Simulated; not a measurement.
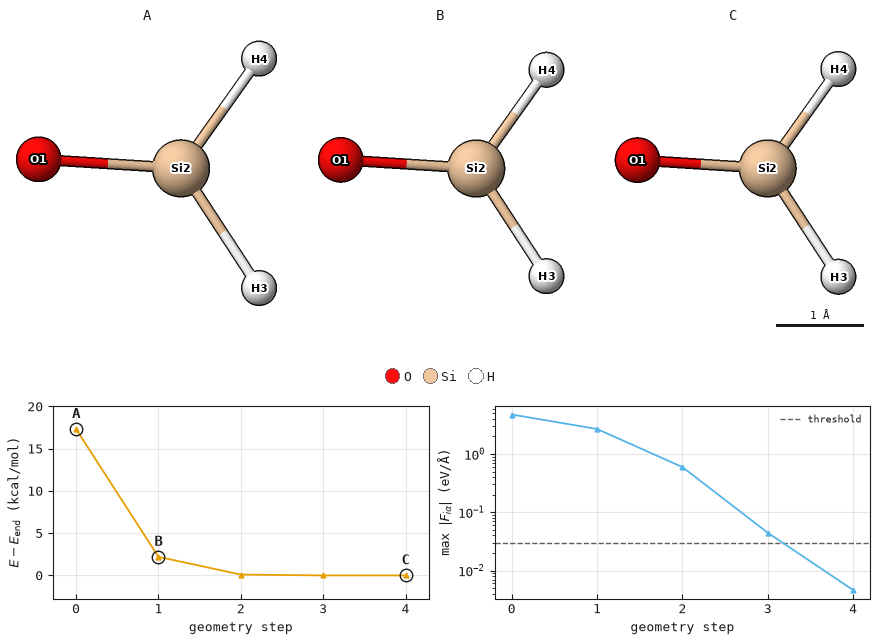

Frames of a relaxation of SiH$_{2}$O, marked on the history of the run. The picture is a ball-and-stick view, seen at a tilt.

All numbers below come from RKS PBE-D4/def2-SVP. Settings: force threshold 0.03 eV/Å; at most 250 steps.

> Describe the path.

The largest moves after the best rigid fit, 0.15 Å, are those of O1, H3 and H4. Largest moves by element: H 0.15 Å, O 0.15 Å, Si 0.01 Å. Some distances before and after: Si2–H3 1.664 → 1.506 Å, O1–Si2 1.698 → 1.552 Å. The energy falls by 17.3 kcal/mol in 4 geometry steps. Largest force component: 4.8 eV/Å at the start, 0.0046 eV/Å at the end. From step 0 to 1: H atoms move most (0.15 Å), energy −15.1 kcal/mol. From step 1 to 4: O1 moves most (0.05 Å), energy −2.20 kcal/mol.

```csv
step,"E − E(0), kcal/mol","largest force component, eV/Å"
0,0.00,4.7680
1,-15.12,2.6892
2,-17.22,0.5960
3,-17.32,0.0444
4,-17.32,0.0046
```

The run behind this (4 atoms in its input) took 2.2 s on 2 threads of Arm Neoverse V1. Command: `dft run in.yaml --threads 2 --pin off --events-out ev --progress --plain --max-ram 4352MiB`. The host was shared, and the program was a development build.
